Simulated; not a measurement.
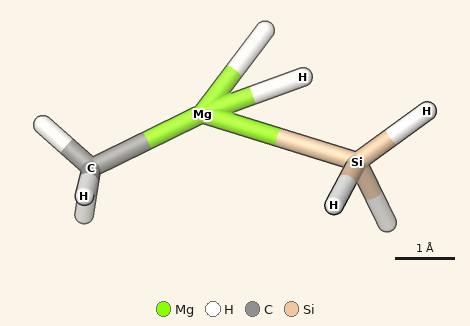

*The input geometry (stick view, seen at a tilt). Sticks mark near contacts.*

Molecular dynamics of CH$_{8}$MgSi (part 1 of 3)

CH$_{8}$MgSi, computed with RKS PBE-D4/def2-SVP.

It belongs to a series of runs on one base structure; here: dynamics from the highest image of the converged band.

## The input
```yaml
crystal:
  periodic: [false, false, false]
  atoms:
    - { symbol: Mg, position_ang: [0.576144, -0.463352, 0.485131] }
    - { symbol: H, position_ang: [0.595949, -2.153512, -0.265499] }
    - { symbol: C, position_ang: [1.223356, 0.91344, 1.929286] }
    - { symbol: H, position_ang: [-0.135574, -1.494929, -0.840006] }
    - { symbol: Si, position_ang: [-1.28926, -0.243491, -1.699753] }
    - { symbol: H, position_ang: [1.973161, 1.613336, 1.503403] }
    - { symbol: H, position_ang: [0.374921, 1.524063, 2.304443] }
    - { symbol: H, position_ang: [1.693044, 0.403385, 2.79601] }
    - { symbol: H, position_ang: [-0.613085, 0.504924, -2.827262] }
    - { symbol: H, position_ang: [-2.263811, 0.718864, -1.049495] }
    - { symbol: H, position_ang: [-2.134744, -1.32273, -2.336358] }
basis:
  gaussian: { orbitals: def2-SVP }
hamiltonian:
  xc: pbe
  dispersion: d4
md:
  timestep: 0.5
  n_steps: 200
  ensemble: nve
  temperature: 300.0
  initial_velocities: maxwell_boltzmann
  seed: 5687
```

Machine: 2 threads of Intel Xeon @ 2.50GHz (Skylake/Cascade Lake), 16 GiB of memory available, shared host.

Run as:
```bash
dft run input.yaml --threads 2 --pin off --max-ram 3072MiB --backend cpu --events-out ev --progress --plain --runs-dir out
```

## Output
```
Engine: dft, x86_64-unknown-linux-gnu
Functional definition: PBE
  parameter kappa = 0.804
  parameter beta = 0.06672455060314922
  exchange = pbe_x(kappa = kappa, mu = beta*pi^2/3)
  correlation = pbe_c(beta = beta)
997 factors; their error is unknown
mean field evaluation 1: about -14462.3128 eV, gradient 5.9e1 eV
mean field evaluation 2: about -14435.8430 eV, gradient 9.2e1 eV
mean field evaluation 4: about -14472.1322 eV, gradient 6.5e0 eV
mean field evaluation 8: about -14472.3378 eV, gradient 2.0e-1 eV
mean field evaluation 16: about -14472.2766 eV, gradient 1.5e-4 eV
mean field -14472.27659258 eV, -531.8463551160 hartree, gradient 2.7e-5 eV, S^2 0.000000; 0 other end points of the search recorded, 0 dependent functions left out
the calculation of the forces begins
reference -14472.27664394 eV, -531.8463570035 hartree; 20, 20 occupied and 70, 70 virtual orbitals, 997 factors
md step     0: t =     0.00 fs  T =   300.0 K  F+E_penalty+E_count = -14472.43987041 eV  E_kin = 0.349002 eV  conserved = -14472.09086841 eV  (26 SCF iters)
these checks for a lower state are left out or cut short: starts, cluster_reference, orbital_swaps, neighbouring_geometries, increment
997 factors; their error is unknown
mean field -14472.27141435 eV, -531.8461648194 hartree, gradient 1.0e-5 eV, S^2 0.000000; 0 other end points of the search recorded, 0 dependent functions left out
the calculation of the forces begins
reference -14472.27146574 eV, -531.8461667080 hartree; 20, 20 occupied and 70, 70 virtual orbitals, 997 factors
md step     1: t =     0.50 fs  T =   295.6 K  F+E_penalty+E_count = -14472.43471273 eV  E_kin = 0.343914 eV  conserved = -14472.09079910 eV  (30 SCF iters, 15 dispersion substeps)
[... from here on the SCF iterations and repeated set-up lines of each step are left out, up to the last step ...]
md step     2: t =     1.00 fs  T =   284.2 K  F+E_penalty+E_count = -14472.42126077 eV  E_kin = 0.330652 eV  conserved = -14472.09060910 eV  (30 SCF iters, 15 dispersion substeps)
md step     3: t =     1.50 fs  T =   268.3 K  F+E_penalty+E_count = -14472.40251765 eV  E_kin = 0.312160 eV  conserved = -14472.09035802 eV  (30 SCF iters, 15 dispersion substeps)
md step     4: t =     2.00 fs  T =   251.3 K  F+E_penalty+E_count = -14472.38246035 eV  E_kin = 0.292347 eV  conserved = -14472.09011321 eV  (29 SCF iters, 15 dispersion substeps)
md step     5: t =     2.50 fs  T =   236.4 K  F+E_penalty+E_count = -14472.36497340 eV  E_kin = 0.275040 eV  conserved = -14472.08993346 eV  (30 SCF iters, 15 dispersion substeps)
md step     6: t =     3.00 fs  T =   226.1 K  F+E_penalty+E_count = -14472.35291554 eV  E_kin = 0.263061 eV  conserved = -14472.08985499 eV  (29 SCF iters, 15 dispersion substeps)
md step     7: t =     3.50 fs  T =   221.5 K  F+E_penalty+E_count = -14472.34754283 eV  E_kin = 0.257658 eV  conserved = -14472.08988442 eV  (28 SCF iters, 15 dispersion substeps)
md step     8: t =     4.00 fs  T =   222.1 K  F+E_penalty+E_count = -14472.34839721 eV  E_kin = 0.258396 eV  conserved = -14472.09000104 eV  (28 SCF iters, 15 dispersion substeps)
md step     9: t =     4.50 fs  T =   226.5 K  F+E_penalty+E_count = -14472.35363065 eV  E_kin = 0.263465 eV  conserved = -14472.09016582 eV  (28 SCF iters, 15 dispersion substeps)
md step    10: t =     5.00 fs  T =   232.4 K  F+E_penalty+E_count = -14472.36063270 eV  E_kin = 0.270302 eV  conserved = -14472.09033063 eV  (28 SCF iters, 15 dispersion substeps)
md step    11: t =     5.50 fs  T =   237.6 K  F+E_penalty+E_count = -14472.36680727 eV  E_kin = 0.276360 eV  conserved = -14472.09044681 eV  (28 SCF iters, 15 dispersion substeps)
md step    12: t =     6.00 fs  T =   240.6 K  F+E_penalty+E_count = -14472.37035963 eV  E_kin = 0.279888 eV  conserved = -14472.09047209 eV  (28 SCF iters, 15 dispersion substeps)
md step    13: t =     6.50 fs  T =   241.2 K  F+E_penalty+E_count = -14472.37096115 eV  E_kin = 0.280578 eV  conserved = -14472.09038274 eV  (28 SCF iters, 15 dispersion substeps)
md step    14: t =     7.00 fs  T =   240.6 K  F+E_penalty+E_count = -14472.37009938 eV  E_kin = 0.279909 eV  conserved = -14472.09019022 eV  (28 SCF iters, 15 dispersion substeps)
md step    15: t =     7.50 fs  T =   241.5 K  F+E_penalty+E_count = -14472.37087029 eV  E_kin = 0.280920 eV  conserved = -14472.08995067 eV  (28 SCF iters, 15 dispersion substeps)
md step    16: t =     8.00 fs  T =   247.0 K  F+E_penalty+E_count = -14472.37706996 eV  E_kin = 0.287311 eV  conserved = -14472.08975869 eV  (28 SCF iters, 15 dispersion substeps)
md step    17: t =     8.50 fs  T =   259.6 K  F+E_penalty+E_count = -14472.39174253 eV  E_kin = 0.302034 eV  conserved = -14472.08970824 eV  (28 SCF iters, 15 dispersion substeps)
md step    18: t =     9.00 fs  T =   280.2 K  F+E_penalty+E_count = -14472.41576361 eV  E_kin = 0.325920 eV  conserved = -14472.08984410 eV  (27 SCF iters, 15 dispersion substeps)
md step    19: t =     9.50 fs  T =   306.9 K  F+E_penalty+E_count = -14472.44717867 eV  E_kin = 0.357042 eV  conserved = -14472.09013691 eV  (29 SCF iters, 15 dispersion substeps)
md step    20: t =    10.00 fs  T =   336.2 K  F+E_penalty+E_count = -14472.48166753 eV  E_kin = 0.391167 eV  conserved = -14472.09050048 eV  (29 SCF iters, 17 dispersion substeps)
md step    21: t =    10.50 fs  T =   363.6 K  F+E_penalty+E_count = -14472.51387078 eV  E_kin = 0.423031 eV  conserved = -14472.09083985 eV  (27 SCF iters, 17 dispersion substeps)
md step    22: t =    11.00 fs  T =   384.9 K  F+E_penalty+E_count = -14472.53888058 eV  E_kin = 0.447790 eV  conserved = -14472.09109054 eV  (28 SCF iters, 17 dispersion substeps)
md step    23: t =    11.50 fs  T =   397.2 K  F+E_penalty+E_count = -14472.55328889 eV  E_kin = 0.462060 eV  conserved = -14472.09122873 eV  (26 SCF iters, 17 dispersion substeps)
md step    24: t =    12.00 fs  T =   399.2 K  F+E_penalty+E_count = -14472.55560707 eV  E_kin = 0.464350 eV  conserved = -14472.09125704 eV  (26 SCF iters, 17 dispersion substeps)
md step    25: t =    12.50 fs  T =   391.2 K  F+E_penalty+E_count = -14472.54625353 eV  E_kin = 0.455075 eV  conserved = -14472.09117861 eV  (26 SCF iters, 17 dispersion substeps)
md step    26: t =    13.00 fs  T =   375.2 K  F+E_penalty+E_count = -14472.52745371 eV  E_kin = 0.436466 eV  conserved = -14472.09098752 eV  (26 SCF iters, 17 dispersion substeps)
md step    27: t =    13.50 fs  T =   354.6 K  F+E_penalty+E_count = -14472.50323378 eV  E_kin = 0.412559 eV  conserved = -14472.09067480 eV  (26 SCF iters, 17 dispersion substeps)
md step    28: t =    14.00 fs  T =   334.5 K  F+E_penalty+E_count = -14472.47940082 eV  E_kin = 0.389141 eV  conserved = -14472.09026001 eV  (27 SCF iters, 17 dispersion substeps)
md step    29: t =    14.50 fs  T =   320.9 K  F+E_penalty+E_count = -14472.46308544 eV  E_kin = 0.373261 eV  conserved = -14472.08982460 eV  (27 SCF iters, 17 dispersion substeps)
md step    30: t =    15.00 fs  T =   319.7 K  F+E_penalty+E_count = -14472.46140320 eV  E_kin = 0.371891 eV  conserved = -14472.08951238 eV  (27 SCF iters, 17 dispersion substeps)
md step    31: t =    15.50 fs  T =   335.1 K  F+E_penalty+E_count = -14472.47927800 eV  E_kin = 0.389805 eV  conserved = -14472.08947313 eV  (27 SCF iters, 17 dispersion substeps)
md step    32: t =    16.00 fs  T =   367.5 K  F+E_penalty+E_count = -14472.51727954 eV  E_kin = 0.427512 eV  conserved = -14472.08976793 eV  (26 SCF iters, 17 dispersion substeps)
md step    33: t =    16.50 fs  T =   413.0 K  F+E_penalty+E_count = -14472.57079908 eV  E_kin = 0.480487 eV  conserved = -14472.09031230 eV  (27 SCF iters, 17 dispersion substeps)
md step    34: t =    17.00 fs  T =   464.6 K  F+E_penalty+E_count = -14472.63136379 eV  E_kin = 0.540457 eV  conserved = -14472.09090661 eV  (27 SCF iters, 19 dispersion substeps)
md step    35: t =    17.50 fs  T =   514.3 K  F+E_penalty+E_count = -14472.68962621 eV  E_kin = 0.598285 eV  conserved = -14472.09134126 eV  (27 SCF iters, 19 dispersion substeps)
md step    36: t =    18.00 fs  T =   556.2 K  F+E_penalty+E_count = -14472.73850544 eV  E_kin = 0.647003 eV  conserved = -14472.09150257 eV  (27 SCF iters, 19 dispersion substeps)
md step    37: t =    18.50 fs  T =   587.5 K  F+E_penalty+E_count = -14472.77492536 eV  E_kin = 0.683510 eV  conserved = -14472.09141561 eV  (27 SCF iters, 19 dispersion substeps)
md step    38: t =    19.00 fs  T =   608.9 K  F+E_penalty+E_count = -14472.79950963 eV  E_kin = 0.708303 eV  conserved = -14472.09120698 eV  (27 SCF iters, 19 dispersion substeps)
md step    39: t =    19.50 fs  T =   622.1 K  F+E_penalty+E_count = -14472.81476330 eV  E_kin = 0.723745 eV  conserved = -14472.09101844 eV  (27 SCF iters, 21 dispersion substeps)
md step    40: t =    20.00 fs  T =   629.3 K  F+E_penalty+E_count = -14472.82299207 eV  E_kin = 0.732062 eV  conserved = -14472.09092972 eV  (27 SCF iters, 21 dispersion substeps)
md step    41: t =    20.50 fs  T =   631.1 K  F+E_penalty+E_count = -14472.82511709 eV  E_kin = 0.734186 eV  conserved = -14472.09093135 eV  (27 SCF iters, 21 dispersion substeps)
md step    42: t =    21.00 fs  T =   627.4 K  F+E_penalty+E_count = -14472.82080957 eV  E_kin = 0.729858 eV  conserved = -14472.09095188 eV  (27 SCF iters, 21 dispersion substeps)
md step    43: t =    21.50 fs  T =   617.7 K  F+E_penalty+E_count = -14472.80954655 eV  E_kin = 0.718634 eV  conserved = -14472.09091274 eV  (27 SCF iters, 21 dispersion substeps)
md step    44: t =    22.00 fs  T =   602.6 K  F+E_penalty+E_count = -14472.79179340 eV  E_kin = 0.701023 eV  conserved = -14472.09076998 eV  (27 SCF iters, 21 dispersion substeps)
md step    45: t =    22.50 fs  T =   583.8 K  F+E_penalty+E_count = -14472.76967886 eV  E_kin = 0.679151 eV  conserved = -14472.09052778 eV  (27 SCF iters, 21 dispersion substeps)
md step    46: t =    23.00 fs  T =   564.5 K  F+E_penalty+E_count = -14472.74693287 eV  E_kin = 0.656703 eV  conserved = -14472.09022963 eV  (27 SCF iters, 21 dispersion substeps)
md step    47: t =    23.50 fs  T =   548.6 K  F+E_penalty+E_count = -14472.72819559 eV  E_kin = 0.638253 eV  conserved = -14472.08994240 eV  (27 SCF iters, 21 dispersion substeps)
md step    48: t =    24.00 fs  T =   540.0 K  F+E_penalty+E_count = -14472.71796609 eV  E_kin = 0.628232 eV  conserved = -14472.08973434 eV  (27 SCF iters, 21 dispersion substeps)
md step    49: t =    24.50 fs  T =   541.4 K  F+E_penalty+E_count = -14472.71952376 eV  E_kin = 0.629868 eV  conserved = -14472.08965602 eV  (27 SCF iters, 21 dispersion substeps)
md step    50: t =    25.00 fs  T =   553.9 K  F+E_penalty+E_count = -14472.73412606 eV  E_kin = 0.644398 eV  conserved = -14472.08972774 eV  (27 SCF iters, 21 dispersion substeps)
md step    51: t =    25.50 fs  T =   576.6 K  F+E_penalty+E_count = -14472.76067985 eV  E_kin = 0.670742 eV  conserved = -14472.08993766 eV  (27 SCF iters, 21 dispersion substeps)
md step    52: t =    26.00 fs  T =   606.6 K  F+E_penalty+E_count = -14472.79591619 eV  E_kin = 0.705664 eV  conserved = -14472.09025238 eV  (27 SCF iters, 21 dispersion substeps)
md step    53: t =    26.50 fs  T =   639.8 K  F+E_penalty+E_count = -14472.83493669 eV  E_kin = 0.744311 eV  conserved = -14472.09062535 eV  (27 SCF iters, 21 dispersion substeps)
md step    54: t =    27.00 fs  T =   671.3 K  F+E_penalty+E_count = -14472.87196732 eV  E_kin = 0.780961 eV  conserved = -14472.09100652 eV  (26 SCF iters, 21 dispersion substeps)
md step    55: t =    27.50 fs  T =   696.1 K  F+E_penalty+E_count = -14472.90118935 eV  E_kin = 0.809846 eV  conserved = -14472.09134368 eV  (27 SCF iters, 21 dispersion substeps)
md step    56: t =    28.00 fs  T =   710.0 K  F+E_penalty+E_count = -14472.91760284 eV  E_kin = 0.826020 eV  conserved = -14472.09158259 eV  (26 SCF iters, 21 dispersion substeps)
md step    57: t =    28.50 fs  T =   710.2 K  F+E_penalty+E_count = -14472.91788995 eV  E_kin = 0.826216 eV  conserved = -14472.09167369 eV  (26 SCF iters, 21 dispersion substeps)
md step    58: t =    29.00 fs  T =   695.9 K  F+E_penalty+E_count = -14472.90117150 eV  E_kin = 0.809589 eV  conserved = -14472.09158269 eV  (27 SCF iters, 21 dispersion substeps)
md step    59: t =    29.50 fs  T =   668.9 K  F+E_penalty+E_count = -14472.86947505 eV  E_kin = 0.778168 eV  conserved = -14472.09130684 eV  (27 SCF iters, 21 dispersion substeps)
md step    60: t =    30.00 fs  T =   633.4 K  F+E_penalty+E_count = -14472.82770630 eV  E_kin = 0.736826 eV  conserved = -14472.09088056 eV  (26 SCF iters, 21 dispersion substeps)
md step    61: t =    30.50 fs  T =   595.4 K  F+E_penalty+E_count = -14472.78301869 eV  E_kin = 0.692639 eV  conserved = -14472.09038002 eV  (27 SCF iters, 21 dispersion substeps)
md step    62: t =    31.00 fs  T =   561.9 K  F+E_penalty+E_count = -14472.74356120 eV  E_kin = 0.653645 eV  conserved = -14472.08991625 eV  (27 SCF iters, 21 dispersion substeps)
md step    63: t =    31.50 fs  T =   539.1 K  F+E_penalty+E_count = -14472.71671796 eV  E_kin = 0.627101 eV  conserved = -14472.08961720 eV  (27 SCF iters, 21 dispersion substeps)
md step    64: t =    32.00 fs  T =   530.9 K  F+E_penalty+E_count = -14472.70716757 eV  E_kin = 0.617585 eV  conserved = -14472.08958230 eV  (27 SCF iters, 21 dispersion substeps)
md step    65: t =    32.50 fs  T =   537.8 K  F+E_penalty+E_count = -14472.71543822 eV  E_kin = 0.625613 eV  conserved = -14472.08982539 eV  (26 SCF iters, 21 dispersion substeps)
md step    66: t =    33.00 fs  T =   556.6 K  F+E_penalty+E_count = -14472.73774965 eV  E_kin = 0.647497 eV  conserved = -14472.09025299 eV  (27 SCF iters, 21 dispersion substeps)
md step    67: t =    33.50 fs  T =   581.7 K  F+E_penalty+E_count = -14472.76742778 eV  E_kin = 0.676722 eV  conserved = -14472.09070614 eV  (27 SCF iters, 21 dispersion substeps)
md step    68: t =    34.00 fs  T =   607.1 K  F+E_penalty+E_count = -14472.79726895 eV  E_kin = 0.706226 eV  conserved = -14472.09104326 eV  (27 SCF iters, 21 dispersion substeps)
md step    69: t =    34.50 fs  T =   627.9 K  F+E_penalty+E_count = -14472.82166375 eV  E_kin = 0.730460 eV  conserved = -14472.09120333 eV  (27 SCF iters, 21 dispersion substeps)
md step    70: t =    35.00 fs  T =   641.6 K  F+E_penalty+E_count = -14472.83756844 eV  E_kin = 0.746359 eV  conserved = -14472.09120972 eV  (27 SCF iters, 21 dispersion substeps)
md step    71: t =    35.50 fs  T =   647.4 K  F+E_penalty+E_count = -14472.84424240 eV  E_kin = 0.753114 eV  conserved = -14472.09112846 eV  (27 SCF iters, 21 dispersion substeps)
md step    72: t =    36.00 fs  T =   645.8 K  F+E_penalty+E_count = -14472.84233578 eV  E_kin = 0.751316 eV  conserved = -14472.09102001 eV  (27 SCF iters, 21 dispersion substeps)
md step    73: t =    36.50 fs  T =   637.9 K  F+E_penalty+E_count = -14472.83301354 eV  E_kin = 0.742097 eV  conserved = -14472.09091689 eV  (27 SCF iters, 21 dispersion substeps)
md step    74: t =    37.00 fs  T =   624.6 K  F+E_penalty+E_count = -14472.81747600 eV  E_kin = 0.726652 eV  conserved = -14472.09082439 eV  (27 SCF iters, 21 dispersion substeps)
md step    75: t =    37.50 fs  T =   607.0 K  F+E_penalty+E_count = -14472.79688112 eV  E_kin = 0.706149 eV  conserved = -14472.09073243 eV  (27 SCF iters, 21 dispersion substeps)
md step    76: t =    38.00 fs  T =   586.1 K  F+E_penalty+E_count = -14472.77249661 eV  E_kin = 0.681870 eV  conserved = -14472.09062617 eV  (27 SCF iters, 21 dispersion substeps)
md step    77: t =    38.50 fs  T =   563.4 K  F+E_penalty+E_count = -14472.74592269 eV  E_kin = 0.655433 eV  conserved = -14472.09048955 eV  (27 SCF iters, 21 dispersion substeps)
md step    78: t =    39.00 fs  T =   540.7 K  F+E_penalty+E_count = -14472.71930630 eV  E_kin = 0.628995 eV  conserved = -14472.09031178 eV  (27 SCF iters, 21 dispersion substeps)
md step    79: t =    39.50 fs  T =   520.4 K  F+E_penalty+E_count = -14472.69547513 eV  E_kin = 0.605382 eV  conserved = -14472.09009357 eV  (27 SCF iters, 21 dispersion substeps)
md step    80: t =    40.00 fs  T =   505.5 K  F+E_penalty+E_count = -14472.67788363 eV  E_kin = 0.588025 eV  conserved = -14472.08985876 eV  (26 SCF iters, 21 dispersion substeps)
md step    81: t =    40.50 fs  T =   499.0 K  F+E_penalty+E_count = -14472.67021492 eV  E_kin = 0.580556 eV  conserved = -14472.08965912 eV  (28 SCF iters, 21 dispersion substeps)
md step    82: t =    41.00 fs  T =   503.7 K  F+E_penalty+E_count = -14472.67557565 eV  E_kin = 0.586014 eV  conserved = -14472.08956170 eV  (27 SCF iters, 21 dispersion substeps)
md step    83: t =    41.50 fs  T =   520.8 K  F+E_penalty+E_count = -14472.69547039 eV  E_kin = 0.605849 eV  conserved = -14472.08962139 eV  (28 SCF iters, 21 dispersion substeps)
md step    84: t =    42.00 fs  T =   549.4 K  F+E_penalty+E_count = -14472.72898206 eV  E_kin = 0.639134 eV  conserved = -14472.08984801 eV  (28 SCF iters, 21 dispersion substeps)
md step    85: t =    42.50 fs  T =   586.6 K  F+E_penalty+E_count = -14472.77261633 eV  E_kin = 0.682417 eV  conserved = -14472.09019902 eV  (28 SCF iters, 21 dispersion substeps)
md step    86: t =    43.00 fs  T =   627.8 K  F+E_penalty+E_count = -14472.82095082 eV  E_kin = 0.730352 eV  conserved = -14472.09059839 eV  (27 SCF iters, 21 dispersion substeps)
```

The PBE-D4/def2-SVP dynamics run behind this (11 atoms in its input) took 5.3 min of wall time on 2 threads of Intel Xeon Platinum 8259CL (Skylake/Cascade Lake). The machine was shared, and the program was a development build.
